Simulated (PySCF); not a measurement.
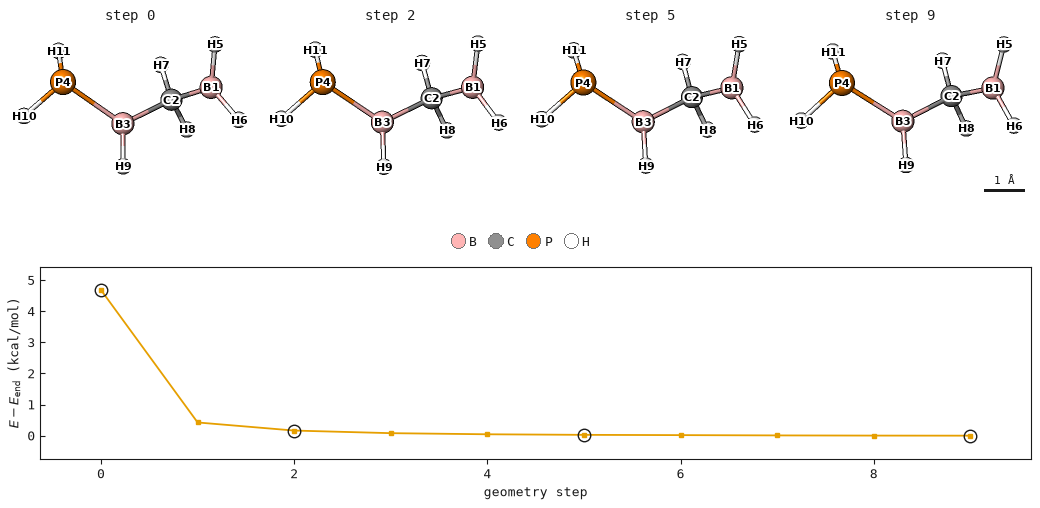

Frames of a relaxation of CH$_{7}$B$_{2}$P, marked on the history of the run. The picture is a ball-and-stick view, seen at a tilt.

The start comes from GFN2-xTB. Its atoms were then displaced at random by about 0.01 Å.

The calculation used PySCF, PBE0-D3(BJ)/def2-SVP geometry optimisation, gas phase. 

What happens along the run?

Over 9 geometry steps the energy falls by 4.68 kcal/mol. The largest move after the best rigid fit is that of H5, 0.23 Å. By element the largest moves are H 0.23 Å, C 0.09 Å, P 0.08 Å, B 0.07 Å. Near-neighbour distances that change, for instance: P4–H10 1.354 → 1.420 Å, B3–H9 1.146 → 1.211 Å, B3–P4 1.916 → 1.881 Å, C2–H8 1.073 → 1.108 Å. Among the angles between lasting bonds that change: B3–C2–H8 107.5° → 103.3°, B3–P4–H11 100.1° → 103.9°, B1–C2–H8 110.5° → 106.8°. Cost: 18 s on 1 thread of Intel(R) Xeon(R) 6975P-C (shared host). From step 0 to 2: H10 moves most (0.11 Å), energy −4.52 kcal/mol. From step 2 to 5: H6 moves most (0.12 Å), energy −0.14 kcal/mol. From step 5 to 9: H5 moves most (0.13 Å), energy −0.03 kcal/mol.

```csv
step,"E − E(0), kcal/mol"
0,0.00
1,-4.26
2,-4.52
3,-4.60
4,-4.64
5,-4.66
6,-4.67
7,-4.67
8,-4.68
9,-4.68
```
